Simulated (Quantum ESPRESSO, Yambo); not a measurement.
Related calculations, starting from HfS2 (1T monolayer).

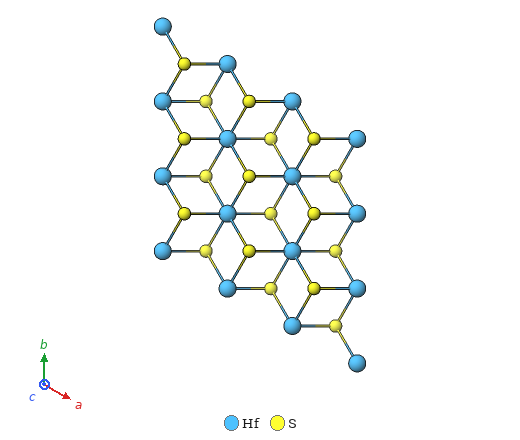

The structure (hafnium blue, sulfur yellow). 3×3×1 cells are drawn. Some periodic images of atoms are drawn too.

The cell holds 3 atoms: 1 Hf and 2 S. Its edges and angles: a = 3.654 Å, b = 3.654 Å, c = 16.000 Å, α = 90.0°, β = 90.0°, γ = 120.0°. It derives from  ([{'formula': 'HfS2', 'spacegroup': 164, 'source': 'prototype of the bulk crystal'}]). Vacuum lies along c.

```xyz
3
Lattice="3.6538 0.0000 0.0000 -1.8269 3.1643 0.0000 0.0000 0.0000 16.0000" Properties=species:S:1:pos:R:3
Hf    0.0000    0.0000    8.0000
S     0.0000    2.1095    9.4429
S     1.8269    1.0548    6.5571
```

The structure was relaxed with PBE. The runs that relaxed it are not among those shown. Spin-orbit coupling is left out unless a run names it.

G0W0 on PBE (6×6×1 mesh, Godby-Needs plasmon pole) with the bands raised and the other setting held. Program: Yambo 5.3.0.

| run | 1000 / bands | G0W0 gap (eV) |
| --- | --- | --- |
| 370 bands, screening to 81.6 eV | 2.703 | 2.886 |
| 268 bands, screening to 81.6 eV | 3.731 | 2.904 |
| 178 bands, screening to 81.6 eV | 5.618 | 2.933 |
| 56 bands, screening to 81.6 eV | 17.86 | 3.031 |
| 32 bands, screening to 81.6 eV | 31.25 | 2.976 |

Question: Fit the values against 1000 / bands by a straight line and predict the withheld run, 102 bands, screening to 81.6 eV (1000 / bands = 9.804). How good is the prediction?

Least squares: the means are x = 12.23 and y = 2.946 eV; Σ(x − x̄)(y − ȳ) = 2.065 and Σ(x − x̄)² = 600.1, so the slope is 0.003441.

G0W0: 2.904 +0.00344 x eV, with an r.m.s. residual of 0.036 eV. It predicts 2.937 eV; the run gave 2.972 eV, a miss of +0.035 eV, 24 % of the range of the series. The form is too simple for this series: the cheapest rung is not yet where the law holds.

With all rows in place the slope between neighbours lies between -0.004152 and +0.01788, so the series is no line and its intercept is not to be trusted.

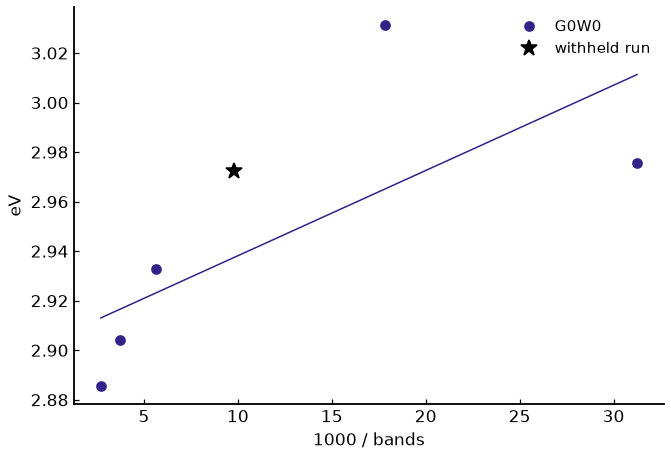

The fit and the withheld run.

Bands and cutoff are coupled, so one setting never gives the basis limit.

Limits: not at the basis limit; no spin-orbit coupling.

Wall times in the study that this comes from, which may hold more runs than are used here (PBE, HfS2, 3 atoms, cutoff 50 Ry), on shared hosts:

| program | run | k-mesh | bands | hardware | wall time |
| --- | --- | --- | --- | --- | --- |
| Quantum ESPRESSO's pw.x | SCF | 9×9×1 | – | 8 MPI ranks of Arm Neoverse V1 | 6.9 s |
| Quantum ESPRESSO's pw.x | states at fixed density | 6×6×1 | 370 | 8 MPI ranks of Arm Neoverse V1 | 53 s |

Each time is that of one step. Some steps read the files of earlier runs, which need not all be listed here.

[Paths, hosts, dates, memory and timing lines, banners, echoed tables and standing remarks are left out of the program output.]

[Logs are printed without paths, hosts, clocks, repeated set-up lines and the standing remarks that a program may print on its own settings, such as how far it seeks lower states.]

[Runs of the session that timed out or met a known fault of the program may be left out.]

[Hosts, paths, dates, database ids (printed as entryN), source tags and the programs' standing remarks are cut or masked in the printed files.]

[This study's Quantum ESPRESSO runs used version 7.5.]
